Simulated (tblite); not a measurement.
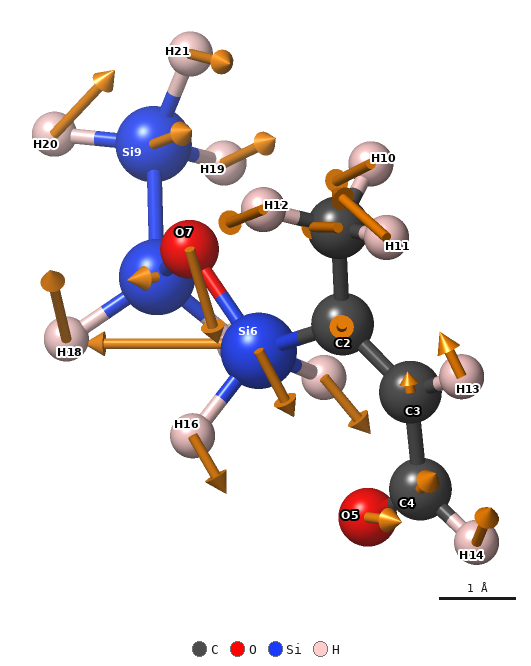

This is a relaxation of C4H12O2Si3. The starting structure is drawn; orange arrows show the displacements, at their true length. The two geometries are superimposed by the best rigid fit.

A ball-and-stick model, seen from a free direction.

All numbers below come from GFN2-xTB geometry optimisation, gas phase in tblite. 

Question: Describe the change and its energy.

Answer: The atom that moves furthest after the best rigid fit is an H atom (2.10 Å). Largest moves by element: H 2.10 Å, O 1.52 Å, C 1.13 Å, Si 1.10 Å. Near-neighbour distances that change, for instance: Si–Si 2.742 → 3.238 Å, O–Si 2.654 → 2.277 Å, C–Si 3.047 → 2.859 Å, O–Si 1.738 → 1.613 Å. Bond angles that change, for instance: Si–O–Si 104.9° → 168.9°, H–Si–H 106.2° → 124.9°, C–Si–O 114.3° → 102.5°. Among other motions, groups turn about Si–Si by about 70°. The energy falls by 36.8 kcal/mol in 175 geometry steps.

Timing: the GFN2-xTB geometry optimisation behind this (21 atoms in its input) took 3.5 s of wall time on one thread of Arm Neoverse N1, with a peak memory of 0.18 GiB. The host was shared with other jobs, which can slow a run.
